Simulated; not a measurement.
**Simulated STM of Sc2CCl2 MXene, 2 layers, AA**

What would an STM show on Sc2CCl2 MXene, 2 layers, AA at several biases?

Program: an electronic-structure code. Level of theory: plane-wave DFT, PBE-D3(BJ), built-in PAW, in the first sound run; inputs show where later runs differ. Results are calculated unless marked as measured.

## 1. The starting structure

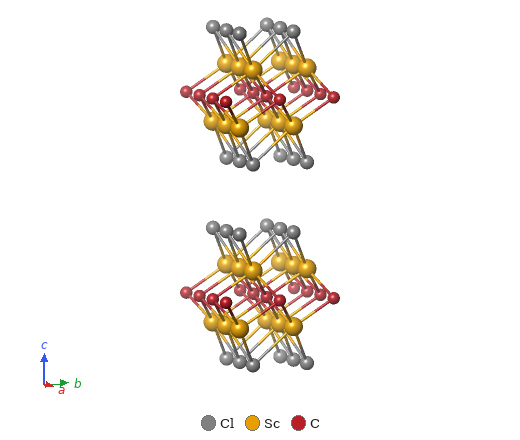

Start, viewed from the side, with the c axis up; chlorine grey, scandium orange, carbon red. 3×2×1 cells are drawn. Some periodic images of atoms are drawn too.

The cell holds 10 atoms: 4 Cl, 4 Sc and 2 C. Cell: a = 3.226 Å, b = 3.226 Å, c = 61.358 Å, α = 90.0°, β = 90.0°, γ = 120.0°. Vacuum lies along c.

## 2. Relaxation

The starting cell is a guess, so the in-plane lattice and the atoms are relaxed first, with the slab cut off from its images along the normal.

input.yaml

```yaml
crystal:
  lattice:
    - [3.22608, 0.0, 0.0]
    - [-1.61304, 2.7938672346, 0.0]
    - [0.0, 0.0, 61.3582525155]
  atoms:
    - { symbol: Cl, position: [0.3333333333, 0.6666666667, 0.3764774754] }
    - { symbol: Sc, position: [0.6666666667, 0.3333333333, 0.4048622132] }
    - { symbol: C, position: [0.0, 0.0, 0.4256079999] }
    - { symbol: Sc, position: [0.3333333333, 0.6666666667, 0.4463537866] }
    - { symbol: Cl, position: [0.6666666667, 0.3333333333, 0.4747385244] }
    - { symbol: Cl, position: [0.3333333333, 0.6666666667, 0.5252614756] }
    - { symbol: Sc, position: [0.6666666667, 0.3333333333, 0.5536462134] }
    - { symbol: C, position: [0.0, 0.0, 0.5743920001] }
    - { symbol: Sc, position: [0.3333333333, 0.6666666667, 0.5951377868] }
    - { symbol: Cl, position: [0.6666666667, 0.3333333333, 0.6235225246] }
  periodic: [true, true, false]
kpoints:
  mp_grid: { grid: [10, 10, 1] }
hamiltonian:
  xc: pbe
  dispersion: d3bj
scf:
  occupations: { method: fermi_dirac, width: 0.05 }
  convergence: { dr2_threshold: 1.0e-09 }
relax:
  f_tol: 0.015
  max_steps: 90
  cell: {}
output:
  write_potential: true
  write_density: true
  volumetric_format: npy
```

Command:

```sh
dft run input.yaml --threads 4 --pin off --max-ram 6144MiB --backend cpu --events-out ev --progress --plain --runs-dir out
```

Numbers of over 12 decimals in the logs are rounded to 6 here.

The log of the run:

```text
Warning: relax.cell: scf.convergence.dr2_threshold = 1e-9 eV is looser than the 1.57993440476e-10 eV advised for a relaxation that steers and ends on the stress (1e-10 eV for each atom of the cell: 10, times the square of relax.cell.stress_2d_tol = 0.05 N/m over 25.2 Å (the atoms' height at the walk's start and 5 Å past either face), 1.987e-2 GPa, over a crystal's default 0.05). What an SCF threshold leaves in a stress goes as its square root, and in the free energy as the threshold itself, and one threshold admits the most on a small cell: [figures from the program's tests cut] Set scf.convergence.dr2_threshold to 1.57993440476e-10 eV or tighter. [rest of the remark cut]
Engine: dft, aarch64-unknown-linux-gnu
Pseudopotentials: kind: paw
Pseudopotential: Cl, paw, valence charge 7, recommended cutoff 420 eV (normal), Cl.paw
Pseudopotential: Sc, paw, valence charge 11, recommended cutoff 420 eV (normal), Sc.paw
Pseudopotential: C, paw, valence charge 4, recommended cutoff 420 eV (normal), C.paw
Functional definition: PBE
  parameter kappa = 0.804
  parameter beta = 0.066725
  exchange = pbe_x(kappa = kappa, mu = beta*pi^2/3)
  correlation = pbe_c(beta = beta)
Crystal: 10 atoms, lattice volume = 553.037 Å³
Basis set: ecut = 420 eV, 11005 PW (Γ), exchange–correlation on 48×48×864 points (8 copies of the dense FFT grid, shifted against one another)
Bands: 50, of which v1, the nominal top of the filled ones, is band 40 counted from 1 (39 counted from 0)
Symmetry: 12 space group operations
Space group: P-3m1 (ITA 164), of the structure as read, at distance tolerance 8.2e-5 Å
k-points: 14 of 100
Non-local potential: Cl, projectors of the file, l = 0: 2, l = 1: 2, l = 2: 2
Non-local potential: Sc, projectors of the file, l = 0: 3, l = 1: 2, l = 2: 3, l = 3: 1
Non-local potential: C, projectors of the file, l = 0: 2, l = 1: 2, l = 2: 1
PAW form: soft (Blöchl's): semilocal exchange-correlation on the pseudo side does not see the compensation charge
PAW one-centre angular grid: Cl, 110 points (default); XC on 64 Gauss nodes
PAW one-centre angular grid: Sc, 590 points (default); XC on 64 Gauss nodes
PAW one-centre angular grid: C, 110 points (default); XC on 64 Gauss nodes
Initial density: superposition of atomic densities (neutral atoms: chi_scale 0, normalization atom), corrected by the library's trained network
Initial wavefunctions: pseudopotential atomic-orbital guess
Functional: x = pbe(κ = 0.804, μ = 0.219515), c = pbe(β = 0.066725)
SCF iter   1: F=—  HF=-13380.610009 eV  |F-HF|=—  |Δ(HF+E_count)|=         —  Δρ=2.02e-3  dr2=1.15e-1  ethr=1.77e-3  ⟨swp⟩=10.4  Hψ=4016  notcnv=0  defer=9
preconditioner: auto → LDOS  [insulator: Δε(μ)=0.388 eV  Ē_g=8.786 eV  σ=0.050 eV  W_gap=0.96  n_scr=38 (ndim 8)  ℏωp=10.9 eV  f_vac=0.698  D(μ)=0.08/eV (n_scr^D=2)  ε∞_Penn≈2.6  β→1.0]
SCF iter   2: F=—  HF=-13380.690774 eV  |F-HF|=—  |Δ(HF+E_count)|=   8.08e-2  Δρ=4.03e-3  dr2=5.30e-1  ethr=1.43e-4  ⟨swp⟩=5.1  Hψ=1818  notcnv=0  defer=57
SCF iter   3: F=—  HF=-13380.591750 eV  |F-HF|=—  |Δ(HF+E_count)|=   9.90e-2  Δρ=5.18e-4  dr2=3.36e-3  ethr=1.43e-4  ⟨swp⟩=4.9  Hψ=1456  notcnv=0  defer=57
SCF iter   4: F=—  HF=-13380.591353 eV  |F-HF|=—  |Δ(HF+E_count)|=   3.96e-4  Δρ=2.76e-4  dr2=7.86e-4  ethr=4.20e-6  ⟨swp⟩=3.0  Hψ=1424  notcnv=0  defer=57
SCF iter   5: F=—  HF=-13380.591218 eV  |F-HF|=—  |Δ(HF+E_count)|=   1.35e-4  Δρ=4.75e-5  dr2=1.74e-5  ethr=9.83e-7  ⟨swp⟩=2.7  Hψ=1195  notcnv=0  defer=57
SCF iter   6: F=—  HF=-13380.591177 eV  |F-HF|=—  |Δ(HF+E_count)|=   4.09e-5  Δρ=3.24e-5  dr2=2.01e-5  ethr=2.17e-8  ⟨swp⟩=3.2  Hψ=1466  notcnv=0  defer=57
SCF iter   7: F=—  HF=-13380.591174 eV  |F-HF|=—  |Δ(HF+E_count)|=   2.63e-6  Δρ=1.21e-5  dr2=9.61e-7  ethr=2.17e-8  ⟨swp⟩=3.0  Hψ=1073  notcnv=0  defer=57
SCF iter   8: F=—  HF=-13380.591191 eV  |F-HF|=—  |Δ(HF+E_count)|=   1.72e-5  Δρ=2.59e-6  dr2=4.11e-8  ethr=1.20e-9  ⟨swp⟩=3.0  Hψ=1418  notcnv=0  defer=57
SCF iter   9: F=—  HF=-13380.591191 eV  |F-HF|=—  |Δ(HF+E_count)|=   5.14e-8  Δρ=8.75e-7  dr2=4.74e-9  ethr=5.14e-11  ⟨swp⟩=3.3  Hψ=1540  notcnv=0  defer=57
SCF iter  10: F=-13380.591191 eV  HF=-13380.591191 eV  |F-HF|=4.01e-9  |Δ(HF+E_count)|=   1.29e-8  Δρ=2.05e-7  dr2=2.84e-10  ethr=1.25e-12  ⟨swp⟩=11.1  Hψ=5362  notcnv=0
SCF 1 converged in 10 iterations: F = -13380.591191 eV  dr2 = 2.84e-10
  greatest PAW one-centre occupation: 0.998 electrons in one spin orbital (limit 2), on the Sc atom at site 8 (counted from 0), in its partial waves of l = 0
relax step   1: F+E_penalty+E_count = -13380.59119148 eV  Δ(F+E_penalty+E_count) = +0.000e0 eV  max|allowed force component| = 2.289e-1 eV/Å  Δτ_max = 0.0000 Å  P = +24.590 N/m  Ω = 553.037 Å³  fix = [c, alpha, beta]  reactions: c +0.000 N/m  (10 SCF iters, accepted)
Crystal: 10 atoms, lattice volume = 608.241 Å³
Basis set: ecut = 420 eV, 11977 PW (Γ), exchange–correlation on 48×48×864 points (8 copies of the dense FFT grid, shifted against one another)
Initial density: handed on by an earlier stage of this run
Initial wavefunctions: those handed on with the density
iter 1 solved again at ethr=3.79e-4 eV; its pass at ethr=3.10e-3 eV (dr2=3.03e-1 eV) is discarded
SCF iter   1: F=—  HF=-13381.349340 eV  |F-HF|=—  |Δ(HF+E_count)|=         —  Δρ=4.86e-3  dr2=3.02e-1  ethr=3.79e-4  ⟨swp⟩=3.6  Hψ=4798  notcnv=0  defer=3
preconditioner: auto → Resta (q_TF=auto, 1.946 Å⁻¹)  ε∞=2.4  [insulator: Δε(μ)=0.803 eV  Ē_g=8.731 eV  σ=0.050 eV  W_gap=1.00  n_scr=36 (ndim 8)  ℏωp=10.4 eV  f_vac=0.706  D(μ)=0.00/eV (n_scr^D=0)  ε∞_Penn≈2.4  vacuum switching on, ρ_ref=5.5e-3 e/Å³]
SCF iter   2: F=—  HF=-13381.308876 eV  |F-HF|=—  |Δ(HF+E_count)|=   4.05e-2  Δρ=3.30e-3  dr2=7.45e-2  ethr=3.78e-4  ⟨swp⟩=3.5  Hψ=1183  notcnv=0  defer=2
SCF iter   3: F=—  HF=-13381.298152 eV  |F-HF|=—  |Δ(HF+E_count)|=   1.07e-2  Δρ=1.41e-3  dr2=1.20e-2  ethr=9.31e-5  ⟨swp⟩=3.0  Hψ=1320  notcnv=0  defer=62
SCF iter   4: F=—  HF=-13381.298479 eV  |F-HF|=—  |Δ(HF+E_count)|=   3.27e-4  Δρ=4.46e-4  dr2=2.25e-3  ethr=1.49e-5  ⟨swp⟩=2.7  Hψ=1092  notcnv=0  defer=62
SCF iter   5: F=—  HF=-13381.298360 eV  |F-HF|=—  |Δ(HF+E_count)|=   1.19e-4  Δρ=1.80e-4  dr2=3.64e-4  ethr=2.81e-6  ⟨swp⟩=2.9  Hψ=1182  notcnv=0  defer=62
SCF iter   6: F=—  HF=-13381.298382 eV  |F-HF|=—  |Δ(HF+E_count)|=   2.18e-5  Δρ=9.88e-5  dr2=2.78e-4  ethr=4.56e-7  ⟨swp⟩=3.0  Hψ=1044  notcnv=0  defer=62
SCF iter   7: F=—  HF=-13381.298369 eV  |F-HF|=—  |Δ(HF+E_count)|=   1.21e-5  Δρ=4.43e-5  dr2=3.63e-5  ethr=3.47e-7  ⟨swp⟩=2.4  Hψ=872  notcnv=0  defer=62
[...]
SCF iter  11: F=-13381.365308 eV  HF=-13381.365308 eV  |F-HF|=3.40e-10  |Δ(HF+E_count)|=  4.51e-10  Δρ=2.08e-7  dr2=6.13e-10  ethr=1.25e-12  ⟨swp⟩=11.2  Hψ=5238  notcnv=0
SCF 3 converged in 11 iterations: F = -13381.365308 eV  dr2 = 6.13e-10
relax step   3: F+E_penalty+E_count = -13381.36530816 eV  Δ(F+E_penalty+E_count) = -6.684e-2 eV  max|allowed force component| = 2.588e-1 eV/Å  Δτ_max = 0.1357 Å  P = -1.244 N/m  Ω = 619.849 Å³  energy of the carried Pulay correction = -8.588e-3 eV  fix = [c, alpha, beta]  reactions: c -0.000 N/m  (11 SCF iters, accepted)
[...]
relax step   4: F+E_penalty+E_count = -13381.37700115 eV  Δ(F+E_penalty+E_count) = -1.169e-2 eV  max|allowed force component| = 2.207e-2 eV/Å  Δτ_max = 0.0399 Å  P = -0.133 N/m  Ω = 618.055 Å³  energy of the carried Pulay correction = -8.371e-3 eV  fix = [c, alpha, beta]  reactions: c -0.000 N/m  (11 SCF iters, accepted)
[...]
relax step   5: F+E_penalty+E_count = -13381.37740728 eV  Δ(F+E_penalty+E_count) = -4.061e-4 eV  max|allowed force component| = 7.088e-3 eV/Å  Δτ_max = 0.0246 Å  P = +0.005 N/m  Ω = 617.959 Å³  energy of the carried Pulay correction = -8.359e-3 eV  fix = [c, alpha, beta]  reactions: c +0.000 N/m  (10 SCF iters, accepted)
[...]
relax step   6: F+E_penalty+E_count = -13381.39107530 eV  Δ(F+E_penalty+E_count) = -1.367e-2 eV  max|allowed force component| = 7.229e-3 eV/Å  Δτ_max = 0.0000 Å  P = +0.186 N/m  Ω = 617.959 Å³  fix = [c, alpha, beta]  reactions: c +0.000 N/m  stress off target by 1.86e-1 N/m on what of the cell is left free  SCF on the basis re-selected at this cell (its energy is not comparable with the rows above)  (8 SCF iters)
[...]
relax step   7: F+E_penalty+E_count = -13381.39108267 eV  Δ(F+E_penalty+E_count) = -7.370e-6 eV  max|allowed force component| = 2.859e-3 eV/Å  Δτ_max = 0.0019 Å  P = +0.036 N/m  Ω = 618.511 Å³  energy of the carried Pulay correction = -6.382e-5 eV  fix = [c, alpha, beta]  reactions: c +0.000 N/m  (8 SCF iters, accepted)
iter 1 solved again at ethr=4.59e-8 eV; its pass at ethr=3.10e-3 eV (dr2=3.67e-5 eV) is discarded
SCF iter   1: F=—  HF=-13381.391078 eV  |F-HF|=—  |Δ(HF+E_count)|=         —  Δρ=1.40e-6  dr2=2.21e-9  ethr=4.59e-8  ⟨swp⟩=7.2  Hψ=7112  notcnv=0
eigensolver tolerance schedule: the retry pair's looser diagonalisation over-reported the residual by 16581.85 of it (diagonalisation noise at 0.33 of the residual, at the tolerance the schedule requests for it); recorded, not acted on — ethr = c·dr2/N_el stays at c = 1.0e-1
preconditioner: auto → Resta (q_TF=auto, 1.940 Å⁻¹)  ε∞=2.4  [insulator: Δε(μ)=0.832 eV  Ē_g=8.673 eV  σ=0.050 eV  W_gap=1.00  n_scr=36 (ndim 8)  ℏωp=10.3 eV  f_vac=0.707  D(μ)=0.00/eV (n_scr^D=0)  ε∞_Penn≈2.4  vacuum switching on, ρ_ref=5.5e-3 e/Å³]
SCF iter   2: F=—  HF=-13381.391131 eV  |F-HF|=—  |Δ(HF+E_count)|=   5.37e-5  Δρ=7.82e-7  dr2=1.83e-9  ethr=2.77e-12  ⟨swp⟩=6.1  Hψ=2895  notcnv=0
SCF iter   3: F=-13381.391135 eV  HF=-13381.391133 eV  |F-HF|=2.72e-6  |Δ(HF+E_count)|=   1.24e-6  Δρ=5.45e-7  dr2=3.31e-10  ethr=1.25e-12  ⟨swp⟩=16.4  Hψ=5879  notcnv=0
SCF 8 converged in 3 iterations: F = -13381.391135 eV  dr2 = 3.31e-10
relax step   8: F+E_penalty+E_count = -13381.39113536 eV  Δ(F+E_penalty+E_count) = -5.269e-5 eV  max|allowed force component| = 2.854e-3 eV/Å  Δτ_max = 0.0000 Å  P = +0.036 N/m  Ω = 618.511 Å³  fix = [c, alpha, beta]  reactions: c +0.000 N/m  stress off target by 3.57e-2 N/m on what of the cell is left free  SCF on the basis re-selected at this cell (its energy is not comparable with the rows above)  (3 SCF iters)
basis re-selected at this cell: Δ(F+E_penalty+E_count) = -5.269e-5 eV, ΔP = +0.000 N/m vs the last step (what re-selecting the basis moved, of the pressure what is left beyond the Pulay correction that the steps carried, after the strain that the cell walked since its last selection, with what the two solves' SCF thresholds leave and, on support functions, any second-order correction that the steps lacked; it is no m [...]
WARN: The output density's exchange-correlation potential varies sharply where the density is thin. Do not read a vacuum level from v_tot or v_xc, or from such a field of the output density. On a cell that repeats whose density bears no net charge and no dipole along the vacuum's axis use v_es (v_loc + v_h of the components); under efield.dipole_correction with no amplitude use v_es + v_field, which holds any externa [...]
SCF converged after 3 iterations
Free energy (F): -13381.391135 eV
Harris-Foulkes:  -13381.391133 eV  (|F-HF|=2.72e-6)
Internal energy: -13381.391109 eV  (E = F + TS)
E sigma→0 (E₀):  -13381.391122 eV
Entropy (-TS):   -0.000027 eV (-0.003 meV/atom)
Fermi energy:    -5.525691 eV
--- Per-component energies (eV) ---
  E_band       = -1760.352104
  E_kinetic    = 1874.205608
  E_local      = -564626.181280  (includes V_loc(G=0)·N_el)
  E_nonlocal   = 489.313427
  E_hartree    = 281047.769159
  E_xc         = -949.759007
  E_vxc        = -1134.364296  (∫ρ·V_xc dr)
  E_paw        = -6653.534972  (= ΣΔE_a)
  E_vpaw       = -458.860225  (= ΣTr[D̂ρ^β])
  E_aug_tail   = 0.000412  (compensation charges beyond the density's cutoff)
  E_ewald      = 275439.534754
  E_disp       = -2.739209  (pairwise vdW)
  E_smearing   = -0.000027  (= −TS)
  E_closure    = 0.000000  (closes the sum)
  Σ components = -13381.391135   (vs F -13381.391135, Δ=0.00e0)
--- Forces (eV/Å), atoms counted from 1 ---
  atom   1  Cl     0.00000000     0.00000000    -0.00032365
  atom   2  Sc    -0.00000000    -0.00000000    -0.00033624
  atom   3  C      0.00000000     0.00000000     0.00153457
  atom   4  Sc     0.00000000     0.00000000    -0.00285354
  atom   5  Cl    -0.00000000    -0.00000000     0.00239249
  atom   6  Cl     0.00000000     0.00000000    -0.00239249
  atom   7  Sc    -0.00000000    -0.00000000     0.00285354
  atom   8  C      0.00000000    -0.00000000    -0.00153457
  atom   9  Sc    -0.00000000     0.00000000     0.00033624
  atom  10  Cl     0.00000000    -0.00000000     0.00032365
  max |Σ_I F_I| component: 5.54e-17 eV/Å
--- 2D stress c σ (N/m, compression-positive) ---
        0.035719       0.000000      -0.000000
        0.000000       0.035719       0.000000
       -0.000000       0.000000       0.000000
  P = ½ c Tr σ = 0.0357 N/m
--- Band table (eV; the first three rows and the last of 14) ---
  k-point 0: bands = [... 36 lower, -5.9586, -5.9586, -5.9467, -5.9467, -3.4373, -3.4373, -3.4339, -3.4339, ... 6 higher]
  k-point 1: bands = [... 36 lower, -6.2813, -6.2545, -6.0398, -6.0280, -3.6314, -3.6228, -3.2749, -3.2695, ... 6 higher]
  k-point 2: bands = [... 36 lower, -6.7738, -6.6931, -6.1713, -6.1625, -4.1316, -4.1023, -2.8722, -2.8646, ... 6 higher]
  k-point 13: bands = [... 36 lower, -7.2934, -7.2841, -6.5460, -6.5392, -3.1297, -3.0619, -2.9654, -2.9612, ... 6 higher]
  the weakly bound empty levels are not read free of the cell's end (no_gap_told)
--- Relaxed structure (6 steps of the walk, 6 accepted, 2 SCFs on fresh bases) ---
  F+E_penalty+E_count = -13381.39113536 eV   max|allowed force component| = 2.854e-3 eV/Å   (the final SCF, on the basis selected at the relaxed cell)
  cell:  # Å, volume = 618.5108 Å³
    - [3.411708, 0.0, 0]
    - [-1.705854, 2.954626, 0]
    - [0, 0, 61.3582525155]
  atoms:
    - { symbol: Cl, position: [0.333333, 0.666667, 0.380591] }
    - { symbol: Sc, position: [0.666667, 0.333333, 0.407815] }
    - { symbol: C, position: [5.322659568508985e-18, 0, 0.427791] }
    - { symbol: Sc, position: [0.333333, 0.666667, 0.447768] }
    - { symbol: Cl, position: [0.666667, 0.333333, 0.474890] }
    - { symbol: Cl, position: [0.333333, 0.666667, 0.525110] }
    - { symbol: Sc, position: [0.666667, 0.333333, 0.552232] }
    - { symbol: C, position: [-5.322659568508988e-18, 0, 0.572209] }
    - { symbol: Sc, position: [0.333333, 0.666667, 0.592185] }
    - { symbol: Cl, position: [0.666667, 0.333333, 0.619409] }
```

Elapsed: 52 s, on 4 threads of Arm Neoverse V2, shared host; peak memory 1.4 GiB.

The steps of the relaxation:

```csv
step,energy less that of the first step (eV),largest force component (eV/Å),volume (Å³)
1,0.0000,0.2289,553.04
2,-0.7073,0.7503,608.24
3,-0.7741,0.2588,619.85
4,-0.7858,0.0221,618.06
5,-0.7862,0.0071,617.96
6*,-0.7999,0.0072,617.96
7,-0.7999,0.0029,618.51
8*,-0.7999,0.0029,618.51
```

Relaxation steps marked * repeat the geometry before them on a plane-wave basis chosen anew for their cell, so energy and pressure can jump there.

Forces are held to the 12 operations that the run works with; a distortion that breaks them can't arise in this run.

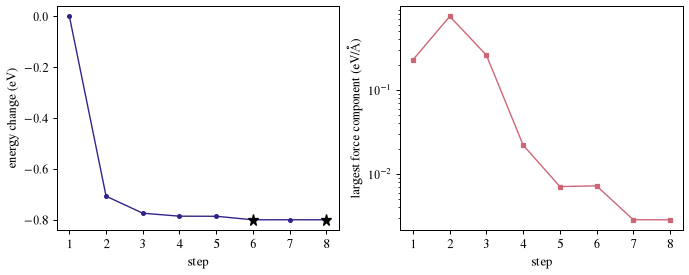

Energy and largest force along the relaxation. Stars mark steps on a basis chosen anew.

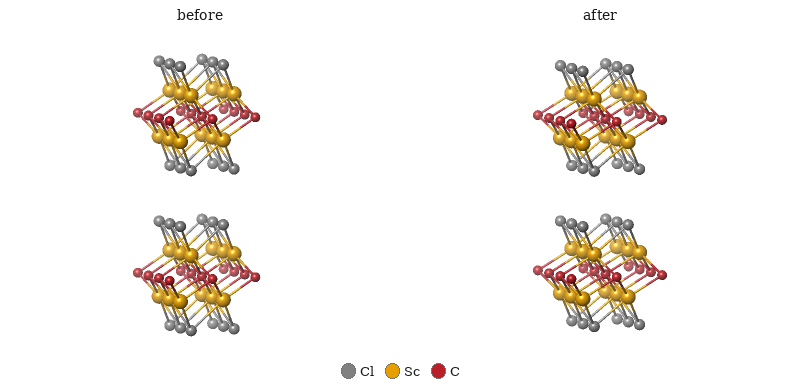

Before and after, at one scale.

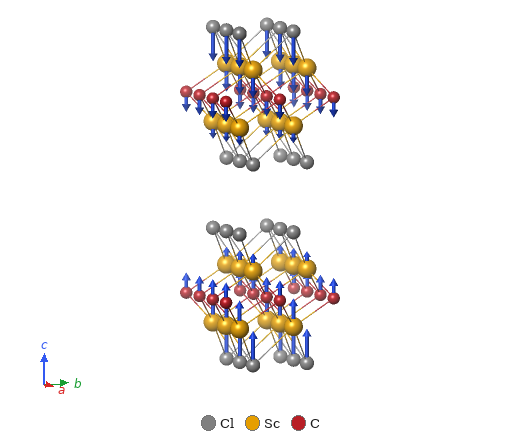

Displacements in the relaxation, exaggerated, measured against the changing cell; the longest in the cell stands for 0.25 Å. 3×2×1 cells are drawn. Some periodic images of atoms are drawn too.

```csv
cell as run,before,after,change
a (Å),3.226,3.412,+5.8 %
b (Å),3.226,3.412,+5.8 %
```

The atoms that moved most (Å, along periodic axes as changes of fractional coordinates times the final cell, across vacuum about the mean position):

```csv
atom,dx,dy,dz,length
Cl10,0.000,0.000,-0.252,0.252
Cl1,0.000,0.000,0.252,0.252
Sc2,0.000,0.000,0.181,0.181
Sc9,0.000,0.000,-0.181,0.181
C3,0.000,0.000,0.134,0.134
C8,0.000,0.000,-0.134,0.134
Sc7,0.000,0.000,-0.087,0.087
Sc4,0.000,0.000,0.087,0.087
```

The relaxed structure:

```cif
data_structure
_symmetry_space_group_name_H-M 'P 1'
_symmetry_Int_Tables_number 1
_cell_length_a 3.4117
_cell_length_b 3.4117
_cell_length_c 61.3583
_cell_angle_alpha 90.000
_cell_angle_beta 90.000
_cell_angle_gamma 120.000
_cell_volume 618.51
loop_
_atom_site_label
_atom_site_type_symbol
_atom_site_fract_x
_atom_site_fract_y
_atom_site_fract_z
_atom_site_occupancy
Cl1 Cl 0.33333 0.66667 0.38059 1
Sc2 Sc 0.66667 0.33333 0.40782 1
C3 C 0.00000 0.00000 0.42779 1
Sc4 Sc 0.33333 0.66667 0.44777 1
Cl5 Cl 0.66667 0.33333 0.47489 1
Cl6 Cl 0.33333 0.66667 0.52511 1
Sc7 Sc 0.66667 0.33333 0.55223 1
C8 C 0.00000 0.00000 0.57221 1
Sc9 Sc 0.33333 0.66667 0.59218 1
Cl10 Cl 0.66667 0.33333 0.61941 1
```

The lattice constant a goes from 3.226 to 3.412 Å.

(Continued in part 2 of 3.)

[Logs are printed without paths, hosts, clocks, repeated set-up lines and the standing remarks that a program may print on its own settings, such as how far it seeks lower states.]

[Hosts, paths, dates, database ids (printed as entryN), source tags and the programs' standing remarks are cut or masked in the printed files.]
